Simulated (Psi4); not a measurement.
**WCl4O (SMILES O=[W](Cl)(Cl)(Cl)Cl): MP3/def2-SVP (core potential)**

What is the energy change on altering one bond length of WCl4O at MP3/def2-SVP (core potential)? 

Program for the calculation: Psi4 1.11.

2 further runs of the same task are left out: 2 set aside as unsound or not needed.

### 1 The molecule

WCl4O: 6 atoms, total charge 0, spin state singlet. As SMILES, `O=[W](Cl)(Cl)(Cl)Cl`. Geometry: relaxed at PBE0-D4/def2-TZVP.

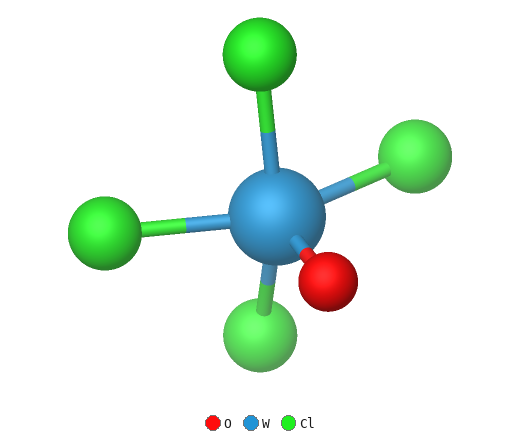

Viewed from a chosen angle; oxygen red, tungsten blue, chlorine green.

### 2 A single-point energy at MP3/def2-SVP (core potential)

job.py

```python
import psi4

psi4.set_memory(2200000000)
psi4.set_num_threads(1)
psi4.set_output_file('output.dat', False)

molecule = psi4.geometry("""
0 1
O     -0.01899175    -3.30163500     0.35245282
W     -0.00096376    -0.16831791     0.01797130
Cl     3.61935465     1.07321326     2.02633443
Cl    -3.60939580     0.66234901    -2.21160318
Cl     2.13384095     0.47139218    -3.68543837
Cl    -2.12386319     1.26301735     3.50028301
units au
symmetry c1
no_reorient
no_com
""")

options = {'reference': 'rhf', 'puream': True, 'e_convergence': 1e-09, 'd_convergence': 1e-08, 'scf_type': 'pk', 'num_frozen_docc': 21, 'mp_type': 'conv'}
psi4.set_options(options)

result = psi4.energy("mp3/def2-SVP", molecule=molecule)
print(f'total energy {result:.8f} hartree = {result * 27.211386:.5f} eV')
for k, v in sorted(psi4.core.scalar_variables().items()):
    print(f'{k:45s} {v:18.10f}')
```

Run with:

```
$ python job.py
```

output.dat:

```text
Psi4 1.11 release

   => Loading Basis Set <=

    Name: DEF2-SVP
    Role: ORBITAL
    Keyword: BASIS

    !!!  WARNING: ECP capability is in beta. Please check occupations closely.  !!!

         ---------------------------------------------------------
                                   SCF
                              RHF Reference
                        1 Threads,   2098 MiB Core
         ---------------------------------------------------------

  ==> Geometry <==

    Molecular point group: c1
    Full point group: C1

    Geometry (in Bohr), charge = 0, multiplicity = 1:

       Center              X                  Y                   Z               Mass
    ------------   -----------------  -----------------  -----------------  -----------------
         O           -0.018991750000    -3.301635000000     0.352452820000    15.994914619570
         W           -0.000963760000    -0.168317910000     0.017971300000   183.950930920000
         CL           3.619354650000     1.073213260000     2.026334430000    34.968852682000
         CL          -3.609395800000     0.662349010000    -2.211603180000    34.968852682000
         CL           2.133840950000     0.471392180000    -3.685438370000    34.968852682000
         CL          -2.123863190000     1.263017350000     3.500283010000    34.968852682000

  Running in c1 symmetry.

  Rotational constants: A =      0.03964  B =      0.03964  C =      0.02446 [cm^-1]
  Rotational constants: A =   1188.34130  B =   1188.26539  C =    733.23634 [MHz]
  Nuclear repulsion =  611.276188651592065

  Charge       = 0
  Multiplicity = 1
  Electrons    = 90
  Nalpha       = 45
  Nbeta        = 45

  ==> Algorithm <==

  SCF Algorithm Type is PK.
  DIIS enabled.
  MOM disabled.
  Fractional occupation disabled.
  Guess Type is SAD.
  Energy threshold   = 1.00e-09
  Density threshold  = 1.00e-08
  Integral threshold = 1.00e-12

  ==> Primary Basis <==

  Basis Set: DEF2-SVP
    Blend: DEF2-SVP
    Number of shells: 50
    Number of basis functions: 118
    Number of Cartesian functions: 128
    Spherical Harmonics?: true
    Max angular momentum: 3

  Core potential: DEF2-SVP
    Number of shells: 4
    Number of ECP primitives: 10
    Number of ECP core electrons: 60
    Max angular momentum: 3

  ==> Integral Setup <==

  Using in-core PK algorithm.
   Calculation information:
      Number of atoms:                   6
      Number of AO shells:              50
      Number of primitives:            103
      Number of atomic orbitals:       128
      Number of basis functions:       118

      Integral cutoff                 1.00e-12
      Number of threads:                 1

  Performing in-core PK
  Using 49301462 doubles for integral storage.
  We computed 594196 shell quartets total.
  Whereas there are 813450 unique shell quartets.

  ==> DiskJK: Disk-Based J/K Matrices <==

    J tasked:                  Yes
    K tasked:                  Yes
    wK tasked:                  No
    Memory [MiB]:             1573
    Schwarz Cutoff:          1E-12

  Minimum eigenvalue in the overlap matrix is 6.9345983072E-03.
  Reciprocal condition number of the overlap matrix is 1.6674385502E-03.
    Using symmetric orthogonalization.

  ==> Pre-Iterations <==

  SCF Guess: Superposition of Atomic Densities via on-the-fly atomic UHF (no occupation information).

   -------------------------
    Irrep   Nso     Nmo
   -------------------------
     A        118     118
   -------------------------
    Total     118     118
   -------------------------

  ==> Iterations <==

                        Total Energy        Delta E     RMS |[F,P]|

   @RHF iter SAD: -1977.70104815347918   -1.97770e+03   0.00000e+00
   @RHF iter   1: -1978.22193442174694   -5.20886e-01   8.84267e-03 DIIS/ADIIS
   @RHF iter   2: -1977.04008566102516    1.18185e+00   1.78062e-02 DIIS/ADIIS
   @RHF iter   3: -1978.75201828839863   -1.71193e+00   1.07231e-03 DIIS/ADIIS
   @RHF iter   4: -1978.76136693070566   -9.34864e-03   6.88804e-04 DIIS/ADIIS
   @RHF iter   5: -1978.76526303339028   -3.89610e-03   1.80751e-04 DIIS/ADIIS
   @RHF iter   6: -1978.76615203929487   -8.89006e-04   7.20281e-05 DIIS
   @RHF iter   7: -1978.76634088765923   -1.88848e-04   2.93520e-05 DIIS
   @RHF iter   8: -1978.76637131918960   -3.04315e-05   1.26275e-05 DIIS
   @RHF iter   9: -1978.76637866630949   -7.34712e-06   5.23625e-06 DIIS
   @RHF iter  10: -1978.76637989448864   -1.22818e-06   1.88754e-06 DIIS
   @RHF iter  11: -1978.76638003686367   -1.42375e-07   7.56962e-07 DIIS
   @RHF iter  12: -1978.76638005434893   -1.74853e-08   3.55586e-07 DIIS
   @RHF iter  13: -1978.76638005908444   -4.73551e-09   1.19320e-07 DIIS
   @RHF iter  14: -1978.76638005954646   -4.62023e-10   4.39764e-08 DIIS
   @RHF iter  15: -1978.76638005960376   -5.72982e-11   1.42268e-08 DIIS
   @RHF iter  16: -1978.76638005961240   -8.64020e-12   6.19622e-09 DIIS
  Energy and wave function converged.

  ==> Post-Iterations <==

    Orbital Energies [Eh]
    ---------------------

    Doubly Occupied:

       1A   -104.828249     2A   -104.828233     3A   -104.828225
       4A   -104.828215     5A    -20.678858     6A    -10.592731
       7A    -10.592728     8A    -10.592719     9A    -10.592715
      10A     -8.066859    11A     -8.066843    12A     -8.066833
      13A     -8.066830    14A     -8.064468    15A     -8.064465
      16A     -8.064458    17A     -8.064455    18A     -8.064455
      19A     -8.064448    20A     -8.064439    21A     -8.064437
      22A     -3.686832    23A     -2.185608    24A     -2.153431
      25A     -2.153430    26A     -1.316546    27A     -1.142759
      28A     -1.114687    29A     -1.106956    30A     -1.106945
      31A     -0.668587    32A     -0.651548    33A     -0.651545
      34A     -0.621924    35A     -0.617613    36A     -0.592366
      37A     -0.546125    38A     -0.546123    39A     -0.526567
      40A     -0.497557    41A     -0.497546    42A     -0.482852
      43A     -0.477449    44A     -0.477446    45A     -0.448993

    Virtual:

      46A     -0.070595    47A      0.002443    48A      0.002456
      49A      0.048765    50A      0.057515    51A      0.114192
      52A      0.144304    53A      0.150350    54A      0.150356
      55A      0.250353    56A      0.388634    57A      0.388642
      58A      0.411917    59A      0.430051    60A      0.433173
      61A      0.646836    62A      0.646836    63A      0.701336
      64A      0.753896    65A      0.753906    66A      0.785803
      67A      0.859198    68A      0.874634    69A      0.881703
      70A      0.881709    71A      0.891796    72A      0.926446
      73A      0.926493    74A      0.960248    75A      0.982868
      76A      0.985880    77A      0.985881    78A      0.998906
      79A      1.004013    80A      1.004019    81A      1.006326
      82A      1.009523    83A      1.026483    84A      1.038657
      85A      1.059464    86A      1.059480    87A      1.115318
      88A      1.130403    89A      1.179455    90A      1.179469
      91A      1.185858    92A      1.242339    93A      1.246503
      94A      1.246509    95A      1.273626    96A      1.312879
      97A      1.355059    98A      1.355078    99A      1.396450
     100A      1.396469   101A      1.412663   102A      1.428445
     103A      1.511885   104A      1.511904   105A      1.532671
     106A      1.595641   107A      1.651910   108A      1.780443
     109A      1.860640   110A      1.936988   111A      1.937066
     112A      2.920251   113A      2.966263   114A      3.172156
     115A      3.172158   116A      3.553059   117A     68.291107
     118A    575.937136

    Final Occupation by Irrep:
              A
    DOCC [    45 ]
    NA   [    45 ]
    NB   [    45 ]

  @RHF Final Energy: -1978.76638005961240

   => Energetics <=

    Nuclear Repulsion Energy =            611.2761886515920651
    One-Electron Energy =               -3973.2509435205070076
    Two-Electron Energy =                1383.2083748093023132
    Total Energy =                      -1978.7663800596124020

Computation Completed

Properties will be evaluated at   0.000000,   0.000000,   0.000000 [a0]

Properties computed using the SCF density matrix

 Multipole Moments:

 ------------------------------------------------------------------------------------
     Multipole            Electronic (a.u.)      Nuclear  (a.u.)        Total (a.u.)
 ------------------------------------------------------------------------------------

 L = 1.  Multiply by 2.5417464519 to convert [e a0] to [Debye]
 Dipole X            :         -0.1717269            0.1734957            0.0017688
 Dipole Y            :        -29.9188920           30.2199899            0.3010978
 Dipole Z            :          3.1938525           -3.2259891           -0.0321366
 Magnitude           :                                                    0.3028131

 ------------------------------------------------------------------------------------

	total time  =          5 seconds =       0.08 minutes
 MINTS: Wrapper to libmints.

   Calculation information:
      Number of threads:                 1
      Number of atoms:                   6
      Number of AO shells:              50
      Number of SO shells:              50
      Number of primitives:            103
      Number of atomic orbitals:       128
      Number of basis functions:       118

      Number of irreps:                  1
      Integral cutoff                 1.00e-12
      Number of functions per irrep: [ 118 ]

 OEINTS: Overlap, kinetic, potential, dipole, and quadrupole integrals
         stored in file 35.

      Computing two-electron integrals...done
      Computed 18909752 non-zero two-electron integrals.
        Stored in file 33.

  Module OCC Options:
  ----------------------------------------------------------------------------
  ACTIVE                        => (empty)
  BASIS_RELATIVISTIC            => (empty)
  BENCH                         => (empty)
  CACHELEVEL                    => (empty)
  CCL_ENERGY                    => (empty)
  CC_MAXITER                    => (empty)
  CC_TYPE                       => (empty)
  CEPA_OS_SCALE                 => (empty)
  CEPA_SOS_SCALE                => (empty)
  CEPA_SS_SCALE                 => (empty)
  CEPA_TYPE                     => (empty)
  CI_TYPE                       => (empty)
  CUBEPROP_BASIS_FUNCTIONS      => (empty)
  CUBEPROP_FILEPATH             => (empty)
  CUBEPROP_ISOCONTOUR_THRESHOLD => (empty)
  CUBEPROP_ORBITALS             => (empty)
  CUBEPROP_TASKS                => (empty)
  CUBIC_BASIS_TOLERANCE         => (empty)
  CUBIC_BLOCK_MAX_POINTS        => (empty)
  CUBIC_GRID_OVERAGE            => (empty)
  CUBIC_GRID_SPACING            => (empty)
  CUTOFF                        => (empty)
  DDX                           => (empty)
  DEBUG                         => (empty)
  DERTYPE                       => (empty)
  DF_BASIS_CC                   => (empty)
  DIE_IF_NOT_CONVERGED          => (empty)
  DIIS_MAX_VECS                 => (empty)
  DIIS_MIN_VECS                 => (empty)
  DKH_ORDER                     => (empty)
  DOCC                          => (empty)
  DO_DIIS                       => (empty)
  DO_LEVEL_SHIFT                => (empty)
  DO_SCS                        => (empty)
  DO_SOS                        => (empty)
  E3_SCALE                      => (empty)
  EA_POLES                      => (empty)
  EKT_EA                        => (empty)
  EKT_IP                        => (empty)
  EP_EA_POLES                   => (empty)
  EP_IP_POLES                   => (empty)
  EP_MAXITER                    => (empty)
  EXTERNAL_POTENTIAL_SYMMETRY   => (empty)
  E_CONVERGENCE                 => 1e-09           !
  FREEZE_CORE                   => (empty)
  FREEZE_CORE_POLICY            => (empty)
  FROZEN_DOCC                   => (empty)
  FROZEN_UOCC                   => (empty)
  INTEGRAL_PACKAGE              => (empty)
  IP_POLES                      => (empty)
  LEVEL_SHIFT                   => (empty)
  LITERAL_CFOUR                 => (empty)
  LS_THC_BASIS_TOLERANCE        => (empty)
  LS_THC_DF                     => (empty)
  LS_THC_PRUNING_SCHEME         => (empty)
  LS_THC_RADIAL_POINTS          => (empty)
  LS_THC_SPHERICAL_POINTS       => (empty)
  LS_THC_S_EPSILON              => (empty)
  LS_THC_WEIGHTS_TOLERANCE      => (empty)
  MAT_NUM_COLUMN_PRINT          => (empty)
  MAX_MOGRAD_CONVERGENCE        => (empty)
  MAX_RADIAL_MOMENT             => (empty)
  MBIS_D_CONVERGENCE            => (empty)
  MBIS_MAXITER                  => (empty)
  MBIS_PRUNING_SCHEME           => (empty)
  MBIS_RADIAL_POINTS            => (empty)
  MBIS_SPHERICAL_POINTS         => (empty)
  MOGRAD_DAMPING                => (empty)
  MOLDEN_WITH_VIRTUAL           => (empty)
  MO_MAXITER                    => (empty)
  MO_READ                       => (empty)
  MO_STEP_MAX                   => (empty)
  MO_WRITE                      => (empty)
  MP2_OS_SCALE                  => (empty)
  MP2_SOS_SCALE                 => (empty)
  MP2_SOS_SCALE2                => (empty)
  MP2_SS_SCALE                  => (empty)
  MP2_TYPE                      => (empty)
  MP_TYPE                       => CONV            !
  NAT_ORBS                      => (empty)
  NUM_FROZEN_DOCC               => 21              !
  NUM_FROZEN_UOCC               => (empty)
  NUM_GPUS                      => (empty)
  OCC_ORBS_PRINT                => (empty)
  OEPROP                        => (empty)
  OPT_METHOD                    => (empty)
  ORBITAL_OPTIMIZER_PACKAGE     => (empty)
  ORB_OPT                       => FALSE           !
  ORB_RESP_SOLVER               => (empty)
  ORTH_TYPE                     => (empty)
  OS_SCALE                      => (empty)
  PARENT_SYMMETRY               => (empty)
  PCG_BETA_TYPE                 => (empty)
  PCG_CONVERGENCE               => (empty)
  PCG_MAXITER                   => (empty)
  PCM                           => (empty)
  PE                            => (empty)
  PRINT                         => (empty)
  PRINT_NOONS                   => (empty)
  PROPERTIES                    => (empty)
  PROPERTIES_ORIGIN             => (empty)
  PUREAM                        => TRUE            !
  QC_MODULE                     => (empty)
  RAS1                          => (empty)
  RAS2                          => (empty)
  RAS3                          => (empty)
  RAS4                          => (empty)
  RELATIVISTIC                  => (empty)
  RELAXED                       => (empty)
  REMP_A                        => (empty)
  RESTRICTED_DOCC               => (empty)
  RESTRICTED_UOCC               => (empty)
  RMS_MOGRAD_CONVERGENCE        => (empty)
  R_CONVERGENCE                 => (empty)
  SCF_TYPE                      => PK              !
  SCREENING                     => (empty)
  SCS_TYPE                      => (empty)
  SOCC                          => (empty)
  SOS_TYPE                      => (empty)
  SPIN_SCALE_TYPE               => NONE            !
  SS_SCALE                      => (empty)
  SYMMETRIZE                    => (empty)
  TPDM_ABCD_TYPE                => (empty)
  WFN                           => (empty)
  WFN_TYPE                      => OMP3            !
  WRITER_FILE_LABEL             => (empty)
  ZORA_BASIS_TOLERANCE          => (empty)
  ZORA_NR_DEBUG                 => (empty)
  ZORA_PRUNING_SCHEME           => (empty)
  ZORA_RADIAL_POINTS            => (empty)
  ZORA_SPHERICAL_POINTS         => (empty)

 ==============================================================================
 ==============================================================================
 ==============================================================================

                             MP3

 ==============================================================================
 ==============================================================================
 ==============================================================================

	MO spaces per irreps...

	IRREP   FC    OCC   VIR  FV
	==============================
	   A    21    24    73    0
	==============================

	Computing MP2 energy using SCF MOs (Canonical MP2)...
	==============================================================================
	Nuclear Repulsion Energy (a.u.)    :   611.27618865159207
	SCF Energy (a.u.)                  : -1978.76638005961240
	REF Energy (a.u.)                  : -1978.76638005961240
	Alpha-Alpha Contribution (a.u.)    :    -0.17189282461565
	Alpha-Beta Contribution (a.u.)     :    -0.78297974220827
	Beta-Beta Contribution (a.u.)      :    -0.17189282461565
	Scaled_SS Correlation Energy (a.u.):    -0.11459521641043
	Scaled_OS Correlation Energy (a.u.):    -0.93957569064993
	SCS-MP2 Total Energy (a.u.)        : -1979.82055096667295
	SOS-MP2 Total Energy (a.u.)        : -1979.78425372448305
	SCSN-MP2 Total Energy (a.u.)       : -1979.37144280225948
	SCS-MP2-VDW Total Energy (a.u.)    : -1979.94048695425454
	SOS-PI-MP2 Total Energy (a.u.)     : -1979.86255169870401
	MP2 Correlation Energy (a.u.)      :    -1.12676539143958
	MP2 Total Energy (a.u.)            : -1979.89314545105208
	==============================================================================

	Computing MP3 energy using SCF MOs (Canonical MP3)...
	==============================================================================
	Nuclear Repulsion Energy (a.u.)    :   611.27618865159207
	SCF Energy (a.u.)                  : -1978.76638005961240
	REF Energy (a.u.)                  : -1978.76638005961240
	Alpha-Alpha Contribution (a.u.)    :    -0.14313907477021
	Alpha-Beta Contribution (a.u.)     :    -0.77312278068853
	Beta-Beta Contribution (a.u.)      :    -0.14313907477021
	MP2.5 Correlation Energy (a.u.)    :    -1.09308316083434
	MP2.5 Total Energy (a.u.)          : -1979.85946322044674
	SCS-MP3 Total Energy (a.u.)        : -1979.80370985137029
	3rd Order Energy (a.u.)            :     0.06736446121067
	MP3 Correlation Energy (a.u.)      :    -1.05940093022895
	MP3 Total Energy (a.u.)            : -1979.82578098984141
	==============================================================================

	total time  =         13 seconds =       0.22 minutes
```

Wall time 22 s (1 thread of AMD EPYC 7R43 (Zen 3), shared host); peak memory 1.2 GiB.

(Part 1 of 2 ends here.)
